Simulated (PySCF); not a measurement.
CO

```xyz
2

C     0.0000    0.0000   -0.6513
O     0.0000    0.0000    0.4887
```

Method: PBE0/jorge-DZP-DKH, spin-free X2C-1e, Gaussian nucleus, at a bond length of 1.140 Å (PySCF 2.14.0).

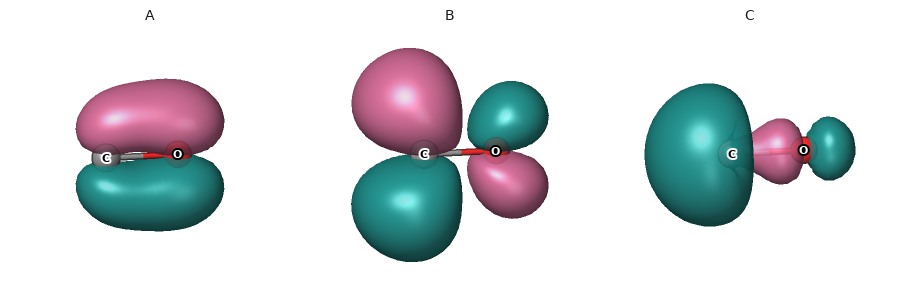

Figure 1. Three frontier orbitals, each drawn at the value that holds 80 % of its norm (teal and pink are the two phases), in no order; of a degenerate pair one member is drawn.

Question: Label each orbital by symmetry, say whether it is occupied, and order them by energy.

Answer: Orbital A: π, occupied, −13.23 eV; bonding, with no node between the atoms.
Orbital C: σ, occupied, −10.53 eV; mainly on C (90 %).
Orbital B: π, empty, −0.60 eV; mainly on C (80 %).

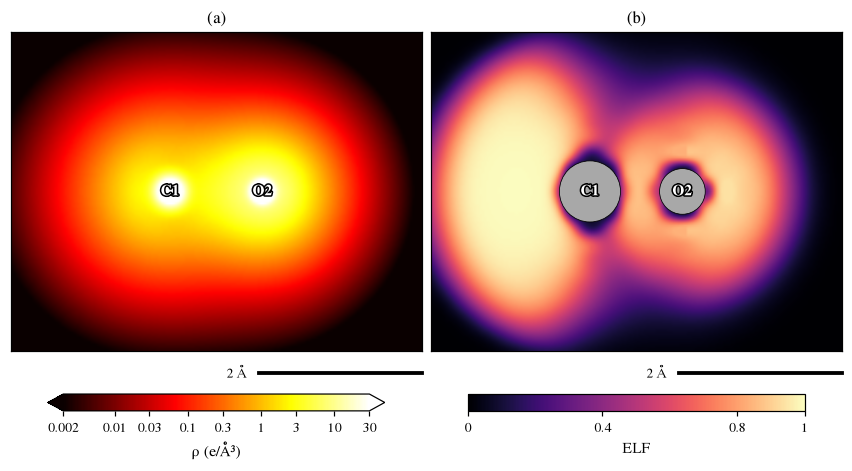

Figure 2. (a) total electron density; (b) ELF on a plane that holds the molecular axis. Grey discs cover the atomic cores in the ELF map.

Question: What does the map show?

Answer:
- The section cuts through C and O sites.
- C–O (1.14 Å): ρ is about 4 e/Å³ halfway; the ELF peaks at about 0.85 between the atoms (a short, multiple covalent bond).
- The ELF also peaks beside O2 and C1, away from the bonds: lone-pair regions.

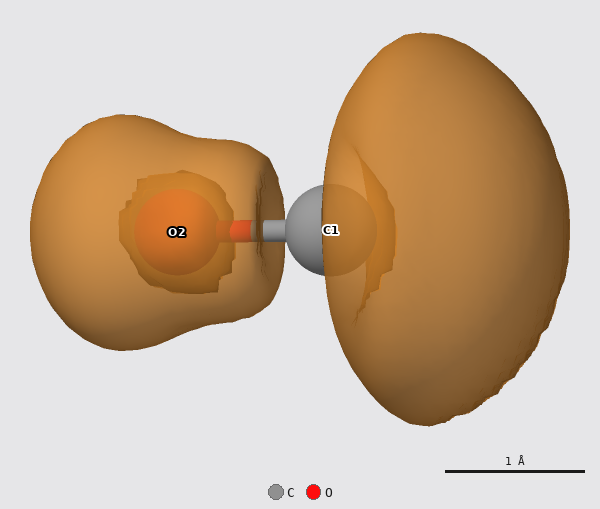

Figure 3. Isosurface of the ELF at 0.75 (orange), seen from one side. Core shells and regions of very low density are left out.

Question: Identify the bonds, lone pairs and shells in this picture.

Answer: At this value the surface marks out one region on O in which the atom's valence shell and bonds are merged and one lobe on C, pointing away from the bonds (lone pairs).
